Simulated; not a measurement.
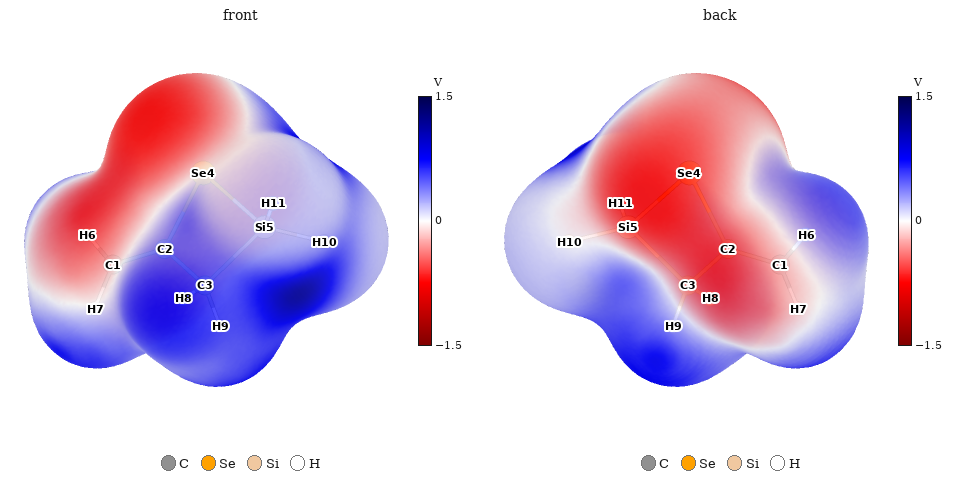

*C₃H₆SeSi. The electrostatic potential painted on the density surface at 0.001 e/bohr³, seen from the front and from behind; red is negative and blue positive.*

Geometry: r2SCAN-D4/def2-SVP.

Computed with isolated molecule in a Gaussian basis; Kohn-Sham density functional theory, functional PBE0.

```xyz
11

C    -1.1839   -1.4597   -0.3410
C    -0.8586   -0.5124    0.5442
C    -0.7921    0.9939    0.3317
Se   -0.3685   -0.8314    2.4022
Si   -0.2594    1.4436    2.0972
H    -1.2002   -2.5215   -0.0817
H    -1.4456   -1.1779   -1.3670
H    -0.0620    1.2674   -0.4496
H    -1.7691    1.4098    0.0301
H    -1.2298    2.2477    2.8972
H     1.0970    2.0486    2.2463
```

Question: Describe the electrostatic potential map.

Answer: The most negative region (about −0.8 V, or −18 kcal/mol for a unit charge) lies over Se4, the most positive (about +1.1 V, or +25 kcal/mol for a unit charge) over Si5.

Run time: the run behind this (11 atoms in its input) needed 13 s (wall time) on 2 threads of Intel Xeon at 2.7 GHz. Command: `dft run input.yaml --threads 2 --pin off --max-ram 4350MiB --events-out events.jsonl --progress --plain --runs-dir runs`. The host was shared, so the time is rough. The program was a development build.
